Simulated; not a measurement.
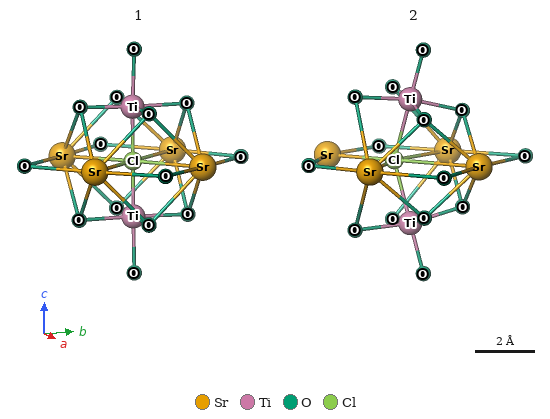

Two geometries of a defect cell of composition Sr$_{8}$Ti$_{8}$O$_{23}$Cl (cell charge −1), drawn at one scale. One is the start of a relaxation, the other its converged end. A ball-and-stick model of the atoms within 4.2 Å of the atom that moves most (axes of the cell of the calculation (origin shifted)), seen slightly off an axis.

Computed with DFT, PBEsol, PAW, plane waves. Set-up: plane-wave cutoff 420 eV; k-point mesh 1 × 1 × 1; mesh shifted by (0.25, 0.25, 0.25); collinear spin; atoms relaxed in a fixed cell; force threshold 0.03 eV/Å; at most 80 steps.

**Which of the two is the end point?**

Structure 2 is the relaxed one. The atom that moves furthest is the Cl atom (0.54 Å along [−1 −1 0]). By element the largest moves are Cl 0.54 Å, O 0.51 Å, Sr 0.40 Å, Ti 0.28 Å. The lattice vectors keep their values. Near-neighbour distances that change, for instance: Cl–Sr 2.747 → 3.321 Å, Sr–Ti 3.349 → 3.898 Å, Sr–Ti 3.368 → 3.889 Å, O–Sr 2.759 → 3.257 Å. Among the angles between lasting bonds that change: Ti–Cl–Ti 179.4° → 147.6°, Sr–Cl–Sr 179.1° → 157.2°, Sr–Cl–Ti 90.6° → 73.8°. Over 7 geometry steps the energy falls by 3.854 eV per cell of the calculation. Largest force component: 12 eV/Å at the start, 0.021 eV/Å at the end. Cost: 83 s on 7 threads of Arm Neoverse-V2, peak memory 1.5 GiB.

Limits of the set-up: the periodic images lie only 7.8 Å apart, so the values are limited by the cell's size; the cell is charged, on a uniform background, and energies carry no finite-size correction.
